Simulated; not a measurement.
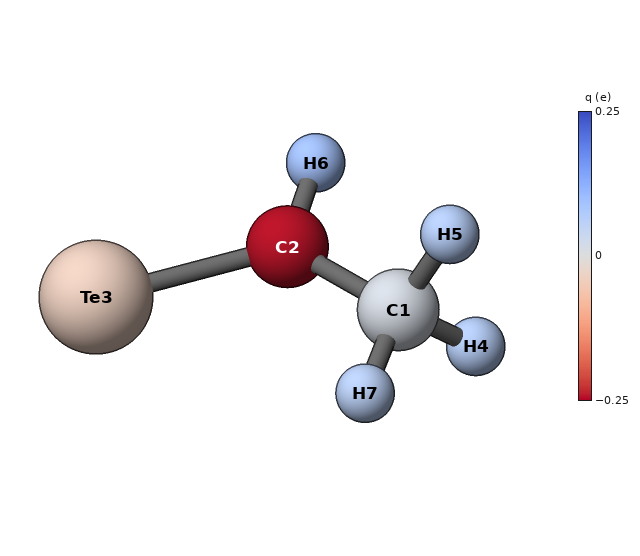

Atoms are coloured by their Mulliken charges. Computed geometry: PBE-D4/def2-SVP optimisation. No frequency run is at hand to confirm it as a minimum. Level of theory: RKS PBE-D4/def2-SVP, core potentials on Te.

> Which atom carries the highest charge (most positive or least negative)?

H6 (0.09 e).

> And the lowest?

C2 (−0.24 e).

List the Mulliken charges.

```json
{"atom": "C1", "value (e)": "0.01"}
{"atom": "C2", "value (e)": "−0.24"}
{"atom": "Te3", "value (e)": "−0.04"}
{"atom": "H4", "value (e)": "0.06"}
{"atom": "H5", "value (e)": "0.06"}
{"atom": "H6", "value (e)": "0.09"}
{"atom": "H7", "value (e)": "0.05"}
```

Mulliken values depend strongly on the basis set and can even reverse the polarity of a bond.

Timing: the run behind this (7 atoms in its input) took 21 s of wall time on 2 threads of Arm Neoverse V1. The host was shared with other jobs. The program was a development build.
